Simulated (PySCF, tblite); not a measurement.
# C₆H₁₀: changes of charge, part 2 of 3

tblite 0.8.0 and PySCF 2.14.0. Atoms count from 0. Earlier steps stand in the parts before.

## (7) Harmonic vibrations (C₆H₁₀): PBE0-D3(BJ)/def2-SVP

The job: settings as JSON, then the geometry in Å.

```
{"job": {"xc": "PBE0", "basis": "def2-SVP", "d3": "d3bj", "grid": 2, "kind": "hessian"}, "charge": 0, "multiplicity": 1}
C      3.062533     0.575788     0.398139
C      1.777235     0.111830    -0.100365
C      0.709571    -0.281594    -0.520102
C     -0.588316    -0.732924    -1.011880
C     -1.771698     0.072308    -0.462701
C     -1.921124    -0.023238     1.045818
H      3.469611     1.382321    -0.231948
H      3.802012    -0.240443     0.414643
H      2.975556     0.966509     1.424347
H     -0.720137    -1.799474    -0.754217
H     -0.590678    -0.686545    -2.114483
H     -1.651343     1.126882    -0.761635
H     -2.689705    -0.287470    -0.956776
H     -2.769964     0.578447     1.403835
H     -2.090717    -1.064080     1.365261
H     -1.013035     0.335659     1.554072
```

Standard output:

```text
coarse grid: 12720 points
cycle   1  E = -234.0750229442  dE =  4.289e-01  |g| = 3.716e-01  |ddm| = 4.053e+00
cycle   2  E = -234.0803195760  dE = -5.297e-03  |g| = 3.534e-01  |ddm| = 8.478e-01
cycle   3  E = -234.1149526031  dE = -3.463e-02  |g| = 5.079e-02  |ddm| = 4.262e-01
cycle   4  E = -234.1151326856  dE = -1.801e-04  |g| = 4.285e-02  |ddm| = 8.012e-02
cycle   5  E = -234.1155781132  dE = -4.454e-04  |g| = 9.452e-03  |ddm| = 4.267e-02
cycle   6  E = -234.1155995295  dE = -2.142e-05  |g| = 2.118e-03  |ddm| = 1.076e-02
cycle   7  E = -234.1156007478  dE = -1.218e-06  |g| = 2.210e-04  |ddm| = 2.870e-03
final grid: 120968 points
cycle   8  E = -234.1522018572  dE = -2.630e-05  |g| = 7.098e-03  |ddm| = 2.949e-02
cycle   9  E = -234.1521999839  dE =  1.873e-06  |g| = 7.682e-03  |ddm| = 1.471e-02
cycle  10  E = -234.1522156175  dE = -1.563e-05  |g| = 4.821e-04  |ddm| = 7.655e-03
cycle  11  E = -234.1522156722  dE = -5.476e-08  |g| = 1.919e-04  |ddm| = 6.662e-04
cycle  12  E = -234.1522156785  dE = -6.307e-09  |g| = 1.136e-04  |ddm| = 2.510e-04
cycle  13  E = -234.1522156818  dE = -3.232e-09  |g| = 1.605e-05  |ddm| = 1.140e-04
cycle  14  E = -234.1522156818  dE = -6.435e-11  |g| = 2.724e-06  |ddm| = 2.363e-05
converged SCF energy = -234.1522156818

mode    cm-1
  1     -14.7
  2      86.1
  3     125.5
  4     215.5
  5     244.8
  6     299.5
  7     377.9
  8     411.5
  9     537.8
 10     712.0
 11     810.4
 12     873.3
 13     902.9
 14    1031.1
 15    1032.1
 16    1051.5
 17    1097.8
 18    1117.1
 19    1185.9
 20    1240.7
 21    1282.9
 22    1356.1
 23    1364.5
 24    1394.0
 25    1403.9
 26    1439.8
 27    1445.4
 28    1446.1
 29    1461.1
 30    1468.0
 31    1478.1
 32    2387.1
 33    3042.9
 34    3048.5
 35    3053.9
 36    3061.5
 37    3093.6
 38    3113.3
 39    3139.3
 40    3139.6
 41    3146.7
 42    3156.4
ZPE 372.583  H(298)-E 396.126  G(298)-E 288.163 kJ/mol  S 362.11 J/(mol K)
```

Wall time 5.4 min (1 thread of Arm Neoverse V2, shared host); peak memory 1.9 GiB.

Zero-point energy 372.58 kJ/mol (xTB gave 365.99). The log holds an imaginary mode, so this geometry is no minimum and the value is not that of one.

## (8) Single point (C6H10): wB97X-D3(BJ)/ma-def2-TZVP

Geometry: PBE0-D3(BJ)/def2-SVP.

Settings changed since step 7:

```diff
@@ -1,2 +1,2 @@
-{"job": {"xc": "PBE0", "basis": "def2-SVP", "d3": "d3bj", "grid": 2, "kind": "hessian"}, "charge": 0, "multiplicity": 1}
+{"job": {"kind": "sp", "xc": "wB97X", "basis": "ma-def2-TZVP", "d3": "d3bj", "grid": 2}, "charge": 0, "multiplicity": 1}
 C      3.062533     0.575788     0.398139
```

Standard output:

```text
coarse grid: 12720 points
cycle   1  E = -234.8096518017  dE =  7.401e-01  |g| = 2.925e-01  |ddm| = 4.004e+00
cycle   2  E = -234.8298050007  dE = -2.015e-02  |g| = 1.500e-01  |ddm| = 1.664e+00
cycle   3  E = -234.8350524445  dE = -5.247e-03  |g| = 3.802e-02  |ddm| = 3.149e-01
cycle   4  E = -234.8354366931  dE = -3.842e-04  |g| = 1.092e-02  |ddm| = 1.251e-01
cycle   5  E = -234.8354594404  dE = -2.275e-05  |g| = 5.521e-03  |ddm| = 2.787e-02
cycle   6  E = -234.8354665774  dE = -7.137e-06  |g| = 1.177e-03  |ddm| = 9.250e-03
final grid: 120968 points
cycle   7  E = -234.8163531596  dE = -5.069e-05  |g| = 2.888e-03  |ddm| = 2.652e-01
cycle   8  E = -234.8163540915  dE = -9.319e-07  |g| = 2.171e-03  |ddm| = 1.928e-02
cycle   9  E = -234.8163550813  dE = -9.897e-07  |g| = 5.989e-04  |ddm| = 3.537e-03
cycle  10  E = -234.8163551487  dE = -6.745e-08  |g| = 2.853e-04  |ddm| = 1.447e-03
cycle  11  E = -234.8163551685  dE = -1.981e-08  |g| = 2.466e-05  |ddm| = 4.580e-04
cycle  12  E = -234.8163551688  dE = -2.959e-10  |g| = 1.032e-05  |ddm| = 1.767e-04
converged SCF energy = -234.8163551688
```

Wall time 14 s (1 thread of Arm Neoverse V2, shared host); peak memory 1.1 GiB.

## (9) Single point (C₆H₁₀+ (doublet)): wB97X-D3(BJ)/ma-def2-TZVP

Geometry: PBE0-D3(BJ)/def2-SVP, that of another charge or spin state.

Settings changed since step 8:

```diff
@@ -1,2 +1,2 @@
-{"job": {"kind": "sp", "xc": "wB97X", "basis": "ma-def2-TZVP", "d3": "d3bj", "grid": 2}, "charge": 0, "multiplicity": 1}
+{"job": {"kind": "sp", "xc": "wB97X", "basis": "ma-def2-TZVP", "d3": "d3bj", "grid": 2}, "charge": 1, "multiplicity": 2}
 C      3.062533     0.575788     0.398139
```

Standard output:

```text
final grid: 120968 points
cycle   1  E = -234.4728078762  dE = -1.129e-08  |g| = 4.184e-05  |ddm| = 1.725e-04
cycle   2  E = -234.4728078862  dE = -9.988e-09  |g| = 4.004e-05  |ddm| = 1.102e-04
converged SCF energy = -234.4728078862
```

Run time: 1.7 min. Hardware: 1 thread of Arm Neoverse V2, shared host; peak memory 1.5 GiB.

## (10) Relaxing the molecule with GFN2-xTB

This step treats C₆H₁₀+ (doublet), labelled `C[C]=[C+]CCC` (the label fixes atoms and charge, not where charge and spin sit).

The job: settings as JSON, then the geometry in Å.

```
{"job": {"kind": "relax", "xc": "GFN2-xTB", "basis": "xTB"}, "charge": 1, "multiplicity": 2}
C      3.078800     0.569700     0.392900
C      1.766500     0.120500    -0.123400
C      0.727000    -0.289200    -0.516900
C     -0.590800    -0.718300    -1.032500
C     -1.774900     0.068500    -0.451400
C     -1.932100    -0.025000     1.037000
H      3.470000     1.388100    -0.243000
H      3.813500    -0.231400     0.419700
H      2.984600     0.959700     1.423100
H     -0.729500    -1.802200    -0.748900
H     -0.597600    -0.690500    -2.121400
H     -1.659800     1.120200    -0.761800
H     -2.700900    -0.285100    -0.940200
H     -2.762500     0.576500     1.395000
H     -2.098200    -1.047200     1.365800
H     -1.019400     0.337600     1.575100
```

Standard output:

```text
step      E/eV     max force
  0    -473.06829    5.920
  1    -472.71466    9.009
  2    -473.26997    1.437
  3    -473.29291    0.606
  4    -473.30391    0.438
  5    -473.32292    0.285
  6    -473.32732    0.221
  7    -473.33555    0.158
  8    -473.33737    0.150
  9    -473.33935    0.082
 10    -473.34014    0.088
 11    -473.34104    0.064
 12    -473.34161    0.074
 13    -473.34227    0.070
 14    -473.34299    0.079
 15    -473.34383    0.076
 16    -473.34475    0.072
 17    -473.34584    0.082
 18    -473.34720    0.096
 19    -473.34877    0.113
 20    -473.35032    0.099
 21    -473.35168    0.079
 22    -473.35282    0.066
 23    -473.35379    0.073
 24    -473.35459    0.074
 25    -473.35524    0.063
 26    -473.35585    0.060
 27    -473.35645    0.058
 28    -473.35696    0.054
 29    -473.35735    0.049
 30    -473.35772    0.051
 31    -473.35817    0.052
 32    -473.35870    0.055
 33    -473.35916    0.047
 34    -473.35956    0.052
 35    -473.35998    0.057
 36    -473.36049    0.054
 37    -473.36101    0.055
 38    -473.36143    0.052
 39    -473.36175    0.045
 40    -473.36211    0.051
 41    -473.36272    0.058
 42    -473.36360    0.064
 43    -473.36450    0.066
 44    -473.36521    0.077
 45    -473.36590    0.076
 46    -473.36685    0.072
 47    -473.36799    0.075
 48    -473.36879    0.112
 49    -473.36939    0.080
 50    -473.36994    0.047
 51    -473.37042    0.044
 52    -473.37090    0.045
 53    -473.37178    0.052
 54    -473.37244    0.064
 55    -473.37295    0.065
 56    -473.37355    0.063
 57    -473.37438    0.065
 58    -473.37536    0.068
 59    -473.37620    0.077
 60    -473.37666    0.094
 61    -473.37741    0.075
 62    -473.37831    0.077
 63    -473.38059    0.100
 64    -473.38257    0.103
 65    -473.38506    0.123
 66    -473.38690    0.122
 67    -473.38762    0.135
 68    -473.38625    0.339
 69    -473.39027    0.075
 70    -473.39137    0.081
 71    -473.39354    0.100
 72    -473.39458    0.106
 73    -473.39526    0.065
 74    -473.39580    0.063
 75    -473.39662    0.052
 76    -473.39716    0.052
 77    -473.39753    0.038
 78    -473.39777    0.046
 79    -473.39797    0.034
 80    -473.39816    0.031
 81    -473.39836    0.034
 82    -473.39854    0.031
 83    -473.39870    0.036
 84    -473.39884    0.033
 85    -473.39894    0.031
 86    -473.39904    0.026
 87    -473.39915    0.032
 88    -473.39927    0.027
 89    -473.39939    0.028
 90    -473.39949    0.023
 91    -473.39958    0.027
 92    -473.39968    0.018
 93    -473.39975    0.013
 94    -473.39980    0.014
 95    -473.39983    0.015
 96    -473.39986    0.013
 97    -473.39988    0.013
 98    -473.39992    0.014
 99    -473.39998    0.020
100    -473.40004    0.020
101    -473.40009    0.019
102    -473.40013    0.013
103    -473.40017    0.013
104    -473.40020    0.017
105    -473.40024    0.027
106    -473.40026    0.037
107    -473.40028    0.009
```

Along the way: (not every step is listed) (the energy doesn't fall at every step)

```
step  energy from step 0 (eV)  largest force (eV/Å)
   0                   0.0000                5.9203
   1                   0.3536                9.0088
   2                  -0.2017                1.4365
   3                  -0.2246                0.6063
   4                  -0.2356                0.4377
   5                  -0.2546                0.2845
   6                  -0.2590                0.2207
   7                  -0.2673                0.1577
   8                  -0.2691                0.1502
  17                  -0.2776                0.0816
  26                  -0.2876                0.0598
  35                  -0.2917                0.0570
  44                  -0.2969                0.0767
  53                  -0.3035                0.0524
  62                  -0.3100                0.0767
  71                  -0.3252                0.0995
  80                  -0.3299                0.0310
  89                  -0.3311                0.0279
  98                  -0.3316                0.0140
 102                  -0.3318                0.0130
 103                  -0.3319                0.0128
 104                  -0.3319                0.0168
 105                  -0.3320                0.0270
 106                  -0.3320                0.0365
 107                  -0.3320                0.0093
```

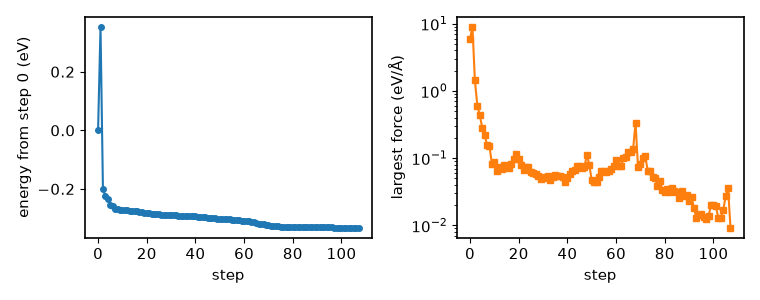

Energy and force, step by step.

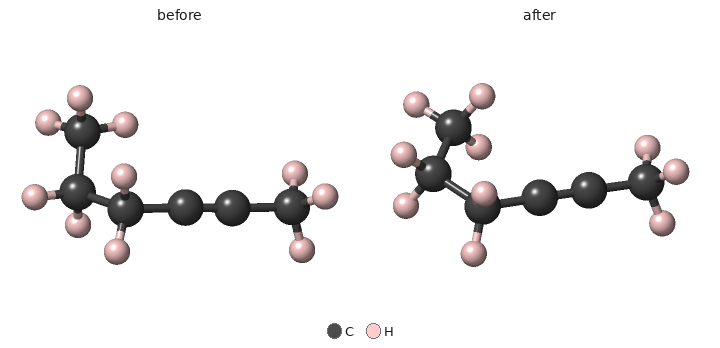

The geometry before (left) and after (right).

Close pairs (by a distance rule), those that changed most:

```
  bond  before (Å)  after (Å)  change (Å)
 C0–C1       1.480      1.415      -0.065
 C2–C3       1.479      1.421      -0.057
 C1–C2       1.185      1.221      +0.036
C5–H15       1.120      1.092      -0.028
 C3–H9       1.129      1.104      -0.025
 C0–H8       1.106      1.090      -0.016
 C3–C4       1.536      1.524      -0.012
 C0–H6       1.108      1.096      -0.012
```

The final coordinates are the input of the step that follows.

## (11) Vibrational analysis with GFN2-xTB

The job: settings as JSON, then the geometry in Å.

```
{"job": {"kind": "ir", "xc": "GFN2-xTB", "basis": "xTB"}, "charge": 1, "multiplicity": 2}
C      2.916707     0.378986     0.591579
C      1.680726     0.061987    -0.020964
C      0.619620    -0.210297    -0.560233
C     -0.609223    -0.537437    -1.195063
C     -1.874802    -0.172148    -0.429434
C     -1.646422     0.230110     1.005982
H      3.432653     1.151750     0.011101
H      3.576435    -0.494788     0.570220
H      2.778806     0.721311     1.616816
H     -0.587482    -1.621877    -1.398248
H     -0.614104    -0.103285    -2.206398
H     -2.380393     0.651214    -0.953238
H     -2.590737    -1.000804    -0.484300
H     -2.590278     0.423767     1.507288
H     -1.111002    -0.552677     1.547398
H     -1.025899     1.126052     1.066680
```

Standard output:

```text
mode    cm-1     km/mol
  1      35.9      1.10
  2      41.2      3.84
  3     103.7      2.33
  4     190.5     14.65
  5     228.6      3.60
  6     263.1      4.56
  7     329.4      2.41
  8     362.0      1.43
  9     529.0      4.50
 10     657.4    106.48
 11     744.4      7.19
 12     792.8     11.63
 13     892.5     57.27
 14     930.9     79.40
 15     983.6      2.56
 16     991.7     30.15
 17     999.9      8.73
 18    1059.7     89.52
 19    1103.3     10.50
 20    1121.9     62.42
 21    1200.4      4.04
 22    1280.0     63.92
 23    1285.5    143.36
 24    1299.3     79.39
 25    1303.0    157.29
 26    1328.7    273.73
 27    1377.2    116.59
 28    1390.6    217.73
 29    1397.6     78.32
 30    1402.0     24.17
 31    1441.0     16.37
 32    2255.7    695.93
 33    2823.5     31.45
 34    2878.9     16.94
 35    2884.8     43.33
 36    2926.2     27.69
 37    2933.3    105.87
 38    2955.0    126.87
 39    2975.9      1.73
 40    2998.4     63.62
 41    3017.5      9.14
 42    3068.6      2.38
ZPE 351.609  H(298)-E 376.374  G(298)-E 265.254 kJ/mol  S 372.70 J/(mol K)
```

Which atoms move in the most intense modes:

```
cm⁻¹  km/mol                                 atoms
 657   106.5  H9 22 %, C3 19 %, H10 18 %, H12 13 %
1286   143.4                     H10 37 %, H9 29 %
1303   157.3   H7 22 %, H6 21 %, H12 14 %, C4 10 %
1329   273.7             C3 20 %, H7 18 %, H6 18 %
1377   116.6  H12 24 %, H11 21 %, H8 18 %, C0 10 %
1391   217.7  H12 19 %, H11 15 %, H8 14 %, C0 12 %
2256   695.9                      C1 49 %, C2 48 %
2955   126.9                      H7 58 %, H6 36 %
```

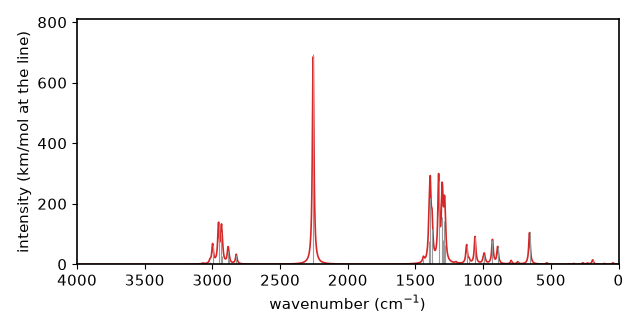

The infrared spectrum from these modes, unscaled. Lines are broadened to a width of 14 cm⁻¹ (Lorentzian).

## (12) Geometry optimisation at PBE0-D3(BJ)/def2-SVP

This step treats C₆H₁₀+ (doublet), labelled `C[C]=[C+]CCC` (the label fixes atoms and charge, not where charge and spin sit).

Settings changed since step 11:

```diff
@@ -1,2 +1,2 @@
-{"job": {"kind": "ir", "xc": "GFN2-xTB", "basis": "xTB"}, "charge": 1, "multiplicity": 2}
+{"job": {"xc": "PBE0", "basis": "def2-SVP", "d3": "d3bj", "grid": 1, "kind": "geom"}, "charge": 1, "multiplicity": 2}
 C      2.916707     0.378986     0.591579
```

Standard output:

```text
step   0  E = -233.81483069  max force = 0.045231
step   1  E = -233.81846583  max force = 0.003119
step   2  E = -233.81884442  max force = 0.002051
step   3  E = -233.81954066  max force = 0.004949
step   4  E = -233.81979273  max force = 0.003278
step   5  E = -233.82015182  max force = 0.001260
step   6  E = -233.82026925  max force = 0.001836
step   7  E = -233.82034450  max force = 0.001178
step   8  E = -233.82036613  max force = 0.000926
step   9  E = -233.82038385  max force = 0.001095
step  10  E = -233.82039535  max force = 0.000756
step  11  E = -233.82040174  max force = 0.000308
optimisation converged
```

Wall time 1.9 min (1 thread of Arm Neoverse V2, shared host); peak memory 0.53 GiB.

The steps of the relaxation:

```
step  energy from step 0 (eV)  largest force component (eV/Å)
   0                   0.0000                          2.3259
   1                  -0.0989                          0.1604
   2                  -0.1092                          0.1055
   3                  -0.1282                          0.2545
   4                  -0.1350                          0.1686
   5                  -0.1448                          0.0648
   6                  -0.1480                          0.0944
   7                  -0.1500                          0.0606
   8                  -0.1506                          0.0476
   9                  -0.1511                          0.0563
  10                  -0.1514                          0.0389
  11                  -0.1516                          0.0158
```

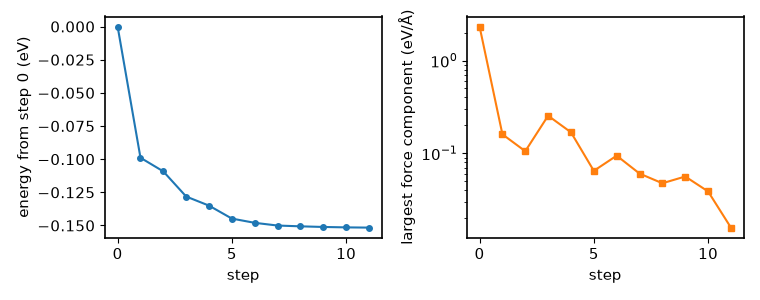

Energy and largest force along the relaxation.

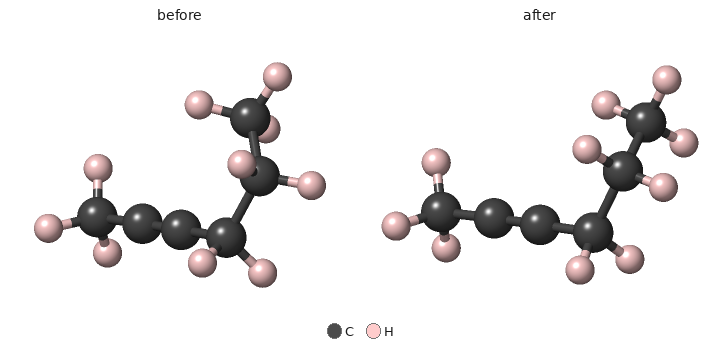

Before and after, at one scale.

Distances of close pairs at the start and the end, largest changes first:

```
  bond  before (Å)  after (Å)  change (Å)
 C1–C2       1.221      1.253      +0.032
 C3–H9       1.104      1.123      +0.019
 C0–H6       1.096      1.111      +0.015
 C0–H7       1.095      1.108      +0.013
C5–H13       1.086      1.099      +0.013
 C4–C5       1.508      1.519      +0.011
C3–H10       1.101      1.111      +0.011
C5–H15       1.092      1.102      +0.010
```

The end geometry stands in the next job.

```
                         at the end point                value
  point group (found at 0.08 Å tolerance)                   C1
rotational constants (GHz, main isotopes)  8.013, 1.578, 1.391
                                     ⟨S²⟩                0.752
```

(Part 2 of 3 ends here.)
